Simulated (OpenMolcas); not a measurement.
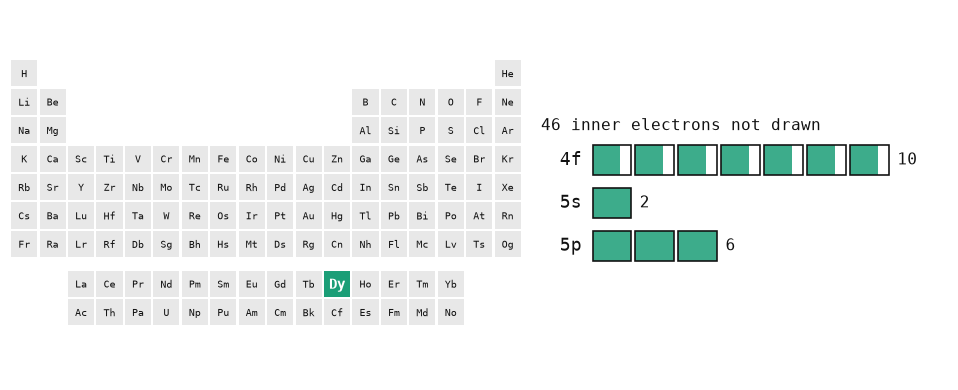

*Left, the place of dysprosium in the periodic table; right, the outer shells of the leading configuration of the lowest level: a box for each of the 2l + 1 orbitals, shaded by the share of the shell that is filled, with the electron count at the right.*

Dy²⁺ complex: multiconfigurational calculation (part 1 of 2)

- system: Dy²⁺ with 6 ligands (Br; octahedron, 3.16 Å), neutralised by 6 outer point charges of +0.67 e, whose field is part of the energies.
- method: state-averaged CASSCF, active space 10 electrons in the shell 4f, basis ANO-RCC-VTZP on the metal and ANO-RCC-VDZP on the ligands, DKH2 scalar Hamiltonian, spin-orbit coupling by RASSI with atomic mean-field integrals (OpenMolcas)

**The input**
```
&GATEWAY
Coord
7

Dy 0.0 0.0 0.0
Br 3.160000 0.000000 0.000000
Br 0.000000 3.160000 0.000000
Br -3.160000 0.000000 0.000000
Br 0.000000 -3.160000 0.000000
Br 0.000000 0.000000 3.160000
Br 0.000000 0.000000 -3.160000
Basis=Dy.ANO-RCC-VTZP,Br.ANO-RCC-VDZP
Group=XYZ
NoMove
AngMom=0.0 0.0 0.0
AMFI
RICD
XField
3 Angstrom 0
5.760000 0.000000 0.000000 0.666667
0.000000 5.760000 0.000000 0.666667
0.000000 0.000000 5.760000 0.666667
&SEWARD
&RASSCF
FileOrb=start.orb
Symmetry=1
Spin=5
nActEl=10 0 0
Inactive=69 66
Ras2=0 7
CIRoot=35 35 1
SDav=35
CIMx=300
Iter=150 100
PrWF=0.3
OrbListing=Nothing
MaxOrb=0
LevShft=1.0
>>> COPY $Project.JobIph JOB001
&RASSCF
FileOrb=start.orb
Symmetry=1
Spin=3
nActEl=10 0 0
Inactive=69 66
Ras2=0 7
CIRoot=162 162 1
SDav=210
CIMx=300
Iter=150 100
PrWF=0.3
OrbListing=Nothing
MaxOrb=0
CIOnly
LevShft=1.0
>>> COPY $Project.JobIph JOB002
&RASSCF
FileOrb=start.orb
Symmetry=1
Spin=1
nActEl=10 0 0
Inactive=69 66
Ras2=0 7
CIRoot=162 162 1
SDav=196
CIMx=300
Iter=150 100
PrWF=0.3
OrbListing=Nothing
MaxOrb=0
CIOnly
LevShft=1.0
>>> COPY $Project.JobIph JOB003
&RASSI
NrOfJobIphs=3 33 106 31
1 2 3 4 5 6 7 8 9 10 11 12 13 14 15 16 17 18 19 20 21 22 23 24 25 26 27
28 29 30 31 32 33
1 2 3 4 5 6 7 8 9 10 11 12 13 14 15 16 17 18 19 20 21 22 23 24 25 26 27
28 29 30 31 32 33 34 35 36 37 38 39 40 41 42 43 44 45 46 47 48 49 50 51
52 53 54 55 56 57 58 59 60 61 62 63 64 65 66 67 68 69 70 71 72 73 74 75
76 77 78 79 80 81 82 83 84 85 86 87 88 89 90 91 92 93 94 95 96 97 98 99
100 101 102 103 104 105 106
1 2 3 4 5 6 7 8 9 10 11 12 13 14 15 16 17 18 19 20 21 22 23 24 25 26 27
28 29 30 31
IphNames
JOB001
JOB002
JOB003
EJob
SpinOrbit
DIPRint=1.0
SOCoupling=1000.0
Subsets=2
Property=9
'ANGMOM' 1 'ANGMOM' 2 'ANGMOM' 3 'MLTPL  1' 1 'MLTPL  1' 2 'MLTPL  1' 3
'AMFI' 1 'AMFI' 2 'AMFI' 3
SOProperty=3
'ANGMOM' 1 'ANGMOM' 2 'ANGMOM' 3
```

The file start.orb holds starting orbitals from an earlier step. A driver script formed the levels outside the program, from RASSI's spin-orbit matrix and the active-space energies, averaged over the components of each term or state.

Hardware: 1 thread of Arm Neoverse V2, 24 GiB of memory available, shared host.

Launched with:
```bash
OMP_NUM_THREADS=1 MOLCAS_MEM=2457 MOLCAS_PROJECT=a pymolcas a.inp > a.log  # once for each step of the input, in one work folder
```

**Log (extracts)**
```
--- SEWARD ---
Basis set label: DY.ANO-RCC...8S7P5D3F2G1H.

      Electronic valence basis set:
      ------------------
      Associated Effective Charge  66.000000 au
      Associated Actual Charge     66.000000 au
      Nuclear Model: Point charge

      Shell  nPrim  nBasis  Cartesian Spherical Contaminant
         s      25       8        X
         p      22       7        X
         d      15       5                 X
         f      11       3                 X
         g       4       2                 X
         h       2       1                 X
                  Relativistic Douglas-Kroll-Hess integrals:
                    - DKH order of Hamiltonian: 2
                    - DKH order of Properties : 0
                  Atomic mean-field integrals
--- RASSCF ---
Wave function specifications:
      -----------------------------

      Number of closed shell electrons         270
      Number of electrons in active shells      10
      Max number of holes in RAS1 space          0
      Max nr of electrons in RAS3 space          0
      Number of inactive orbitals              135
      Number of active orbitals                  7
      Number of secondary orbitals             124
      Spin quantum number                      2.0
      State symmetry                             1
Orbital specifications:
      -----------------------

      Symmetry species                           1   2
                                                ag  au
      Frozen orbitals                            0   0
      Inactive orbitals                         69  66
      Active orbitals                            0   7
      RAS1 orbitals                              0   0
      RAS2 orbitals                              0   7
      RAS3 orbitals                              0   0
      Secondary orbitals                        63  61
      Deleted orbitals                           0   0
      Number of basis functions                132 134
      Number of CSFs                            35
      Number of root(s) required                35
      Iter CI   SX   CI       RASSCF       Energy    max ROT     max BLB   max BLB  Level Ln srch  Step   QN
          iter iter root      energy       change     param      element    value   shift minimum  type update
 Nr of preliminary CI iterations:   1
      Total energies have been shifted. Add               -27000.00 au
        1   1   19    0  -773.62122687    0.00E+00  -4.28E-02   19 109 2 -1.46E-01*  0.72   0.00    SX    NO
        2   1   17    0  -773.84775184   -2.27E-01* -1.84E-02   70  77 2  8.96E-02*  0.87   0.00    SX    NO
        3   1   18    0  -773.88847807   -4.07E-02* -1.87E-02   70  77 2 -8.50E-02*  0.69   0.00    SX    NO
        4   1   16    0  -773.89948799   -1.10E-02* -1.66E-02   70  77 2  8.25E-02*  0.83   0.00    SX    NO
        5   1   17    0  -773.90356824   -4.08E-03*  1.50E-02   70  77 2 -7.55E-02*  0.68   0.57    SX   YES
        6   1   16    0  -773.90680958   -3.24E-03*  1.20E-02   70  77 2  6.25E-02*  0.81   0.57    SX   YES
        7   1   16    0  -773.90888717   -2.08E-03*  9.93E-03   70  77 2 -4.90E-02*  0.70   0.57    SX   YES
        8   1   15    0  -773.90975553   -8.68E-04* -8.62E-03   70  77 2  4.35E-02*  0.79   0.54    SX   YES
        9   1   15    0  -773.91046080   -7.05E-04*  7.45E-03   70  77 2 -3.64E-02*  0.71   0.55    SX   YES
       10   1   15    0  -773.91079897   -3.38E-04*  3.43E-03   70  77 2  3.31E-02*  0.78   0.53    LS   YES
       11   1   13    0  -773.91205306   -1.25E-03*  6.85E-04   64  72 1  1.58E-03*  0.75   1.02    QN   YES
       12   1   12    0  -773.91208820   -3.51E-05*  8.39E-04   19 109 2 -8.96E-04*  0.75   2.23    LS   YES
       13   1   11    0  -773.91210448   -1.63E-05* -1.92E-04   70  77 2 -8.75E-04*  0.75   1.05    QN   YES
       14   1   10    0  -773.91210746   -2.98E-06* -1.78E-04   22  84 1 -2.71E-04*  0.75   1.39    QN   YES
       15   1   10    0  -773.91210818   -7.18E-07*  9.80E-05   64  72 1 -1.24E-04*  0.75   1.34    QN   YES
       16   1    9    0  -773.91210832   -1.41E-07*  4.04E-05   10  81 2  5.37E-05   0.75   1.41    LS   YES
       17   1    9    0  -773.91210832   -3.29E-09   1.32E-05   25 111 2 -3.69E-05   0.75   0.52    QN   YES
      Convergence after 17 iterations
       18   1    9    0  -773.91210834   -1.73E-08*  1.32E-05   25 111 2 -1.52E-05   0.75   0.52    QN   YES
      Natural orbitals and occupation numbers for root  1
      sym 2:   1.835717   1.000000   1.164283   1.164283   1.164283   1.835717   1.835717
      Natural orbitals and occupation numbers for root  2
      sym 2:   1.731717   1.255927   1.411202   1.027358   1.474755   1.517785   1.581255
      Natural orbitals and occupation numbers for root  3
      sym 2:   1.756070   1.229151   1.032535   1.508191   1.397287   1.599722   1.477044
::    RASSCF root number  1 Total energy: -27773.98652910
::    RASSCF root number  2 Total energy: -27773.98645141
::    RASSCF root number  3 Total energy: -27773.98645141
::    RASSCF root number  4 Total energy: -27773.98645141
::    RASSCF root number  5 Total energy: -27773.98638598
::    RASSCF root number  6 Total energy: -27773.98638598
::    RASSCF root number  7 Total energy: -27773.98626922
::    RASSCF root number  8 Total energy: -27773.98626922
::    RASSCF root number  9 Total energy: -27773.98626922
::    RASSCF root number 10 Total energy: -27773.98625250
::    RASSCF root number 11 Total energy: -27773.98622132
::    RASSCF root number 12 Total energy: -27773.98622132
::    RASSCF root number 13 Total energy: -27773.98622132
::    RASSCF root number 14 Total energy: -27773.91217759
::    RASSCF root number 15 Total energy: -27773.91217759
::    RASSCF root number 16 Total energy: -27773.91217759
::    RASSCF root number 17 Total energy: -27773.91210877
::    RASSCF root number 18 Total energy: -27773.91206146
::    RASSCF root number 19 Total energy: -27773.91206146
::    RASSCF root number 20 Total energy: -27773.91206146
::    RASSCF root number 21 Total energy: -27773.91204620
::    RASSCF root number 22 Total energy: -27773.86991257
::    RASSCF root number 23 Total energy: -27773.86991257
::    RASSCF root number 24 Total energy: -27773.86991257
::    RASSCF root number 25 Total energy: -27773.86972464
::    RASSCF root number 26 Total energy: -27773.86972464
::    RASSCF root number 27 Total energy: -27773.86956426
::    RASSCF root number 28 Total energy: -27773.86956426
::    RASSCF root number 29 Total energy: -27773.86956426
::    RASSCF root number 30 Total energy: -27773.86934261
--- RASSCF ---
Wave function specifications:
      -----------------------------

      Number of closed shell electrons         270
      Number of electrons in active shells      10
      Max number of holes in RAS1 space          0
      Max nr of electrons in RAS3 space          0
      Number of inactive orbitals              135
      Number of active orbitals                  7
      Number of secondary orbitals             124
      Spin quantum number                      1.0
      State symmetry                             1
Orbital specifications:
      -----------------------

      Symmetry species                           1   2
                                                ag  au
      Frozen orbitals                            0   0
      Inactive orbitals                         69  66
      Active orbitals                            0   7
      RAS1 orbitals                              0   0
      RAS2 orbitals                              0   7
      RAS3 orbitals                              0   0
      Secondary orbitals                        63  61
      Deleted orbitals                           0   0
      Number of basis functions                132 134
      Number of CSFs                           210
      Number of root(s) required               162
      Iter CI   SX   CI       RASSCF       Energy    max ROT     max BLB   max BLB  Level Ln srch  Step   QN
          iter iter root      energy       change     param      element    value   shift minimum  type update
 Nr of preliminary CI iterations:   1
        1   1    0    0-27773.81170803    0.00E+00   0.00E+00   70  77 2 -9.77E-03*  0.00   0.00    SX    NO
      Natural orbitals and occupation numbers for root  1
      sym 2:   1.420162   1.408453   1.448182   1.420331   1.409781   1.447814   1.445277
      Natural orbitals and occupation numbers for root  2
      sym 2:   1.444413   1.408132   1.409924   1.420359   1.448683   1.447593   1.420895
      Natural orbitals and occupation numbers for root  3
      sym 2:   1.448634   1.408220   1.420246   1.409882   1.420804   1.444639   1.447575
::    RASSCF root number  1 Total energy: -27773.89842386
::    RASSCF root number  2 Total energy: -27773.89842386
::    RASSCF root number  3 Total energy: -27773.89842386
::    RASSCF root number  4 Total energy: -27773.89842243
::    RASSCF root number  5 Total energy: -27773.89842243
::    RASSCF root number  6 Total energy: -27773.89842243
::    RASSCF root number  7 Total energy: -27773.89835181
::    RASSCF root number  8 Total energy: -27773.89834690
::    RASSCF root number  9 Total energy: -27773.89834690
::    RASSCF root number 10 Total energy: -27773.89834690
::    RASSCF root number 11 Total energy: -27773.89834319
::    RASSCF root number 12 Total energy: -27773.89834319
::    RASSCF root number 13 Total energy: -27773.89832562
::    RASSCF root number 14 Total energy: -27773.89832562
::    RASSCF root number 15 Total energy: -27773.89832562
::    RASSCF root number 16 Total energy: -27773.87384845
::    RASSCF root number 17 Total energy: -27773.87384845
::    RASSCF root number 18 Total energy: -27773.87384845
::    RASSCF root number 19 Total energy: -27773.87382423
::    RASSCF root number 20 Total energy: -27773.87382423
::    RASSCF root number 21 Total energy: -27773.87382423
::    RASSCF root number 22 Total energy: -27773.87376282
::    RASSCF root number 23 Total energy: -27773.87376282
::    RASSCF root number 24 Total energy: -27773.87375715
::    RASSCF root number 25 Total energy: -27773.87375715
::    RASSCF root number 26 Total energy: -27773.87375715
::    RASSCF root number 27 Total energy: -27773.86442506
::    RASSCF root number 28 Total energy: -27773.86442506
::    RASSCF root number 29 Total energy: -27773.86442506
::    RASSCF root number 30 Total energy: -27773.86441076
--- RASSCF ---
Wave function specifications:
      -----------------------------

      Number of closed shell electrons         270
      Number of electrons in active shells      10
      Max number of holes in RAS1 space          0
      Max nr of electrons in RAS3 space          0
      Number of inactive orbitals              135
      Number of active orbitals                  7
      Number of secondary orbitals             124
      Spin quantum number                      0.0
      State symmetry                             1
Orbital specifications:
      -----------------------

      Symmetry species                           1   2
                                                ag  au
      Frozen orbitals                            0   0
      Inactive orbitals                         69  66
      Active orbitals                            0   7
      RAS1 orbitals                              0   0
      RAS2 orbitals                              0   7
      RAS3 orbitals                              0   0
      Secondary orbitals                        63  61
      Deleted orbitals                           0   0
      Number of basis functions                132 134
      Number of CSFs                           196
      Number of root(s) required               162
      Iter CI   SX   CI       RASSCF       Energy    max ROT     max BLB   max BLB  Level Ln srch  Step   QN
          iter iter root      energy       change     param      element    value   shift minimum  type update
 Nr of preliminary CI iterations:   1
        1   1    0    0-27773.73713781    0.00E+00   0.00E+00   70  77 2 -1.70E-02*  0.00   0.00    SX    NO
      Natural orbitals and occupation numbers for root  1
      sym 2:   1.763322   1.111475   1.277054   1.322037   1.298962   1.581421   1.645729
      Natural orbitals and occupation numbers for root  2
      sym 2:   1.581701   1.111784   1.322086   1.276851   1.298719   1.761839   1.647020
      Natural orbitals and occupation numbers for root  3
      sym 2:   1.651794   1.121815   1.286445   1.284002   1.314197   1.637839   1.703907
::    RASSCF root number  1 Total energy: -27773.84463203
::    RASSCF root number  2 Total energy: -27773.84463203
::    RASSCF root number  3 Total energy: -27773.84463203
::    RASSCF root number  4 Total energy: -27773.84460867
::    RASSCF root number  5 Total energy: -27773.84460867
::    RASSCF root number  6 Total energy: -27773.84457946
::    RASSCF root number  7 Total energy: -27773.84457946
::    RASSCF root number  8 Total energy: -27773.84457946
::    RASSCF root number  9 Total energy: -27773.84456577
::    RASSCF root number 10 Total energy: -27773.84456577
::    RASSCF root number 11 Total energy: -27773.84456577
::    RASSCF root number 12 Total energy: -27773.84449561
::    RASSCF root number 13 Total energy: -27773.84445129
::    RASSCF root number 14 Total energy: -27773.84445129
::    RASSCF root number 15 Total energy: -27773.84445129
::    RASSCF root number 16 Total energy: -27773.84444195
::    RASSCF root number 17 Total energy: -27773.84444195
::    RASSCF root number 18 Total energy: -27773.82857787
::    RASSCF root number 19 Total energy: -27773.82857787
::    RASSCF root number 20 Total energy: -27773.82857787
::    RASSCF root number 21 Total energy: -27773.82825966
::    RASSCF root number 22 Total energy: -27773.82825966
::    RASSCF root number 23 Total energy: -27773.81630853
::    RASSCF root number 24 Total energy: -27773.81617969
::    RASSCF root number 25 Total energy: -27773.81617969
::    RASSCF root number 26 Total energy: -27773.81617969
::    RASSCF root number 27 Total energy: -27773.81608283
::    RASSCF root number 28 Total energy: -27773.81608283
::    RASSCF root number 29 Total energy: -27773.81593523
::    RASSCF root number 30 Total energy: -27773.81593523
```

(Continued in part 2.) Outcome of the run: converged.

Timing: the OpenMolcas run behind this (7 atoms in its input) took 4.3 min of wall time on one thread of Arm Neoverse V2. The machine was shared, so the time is rough.
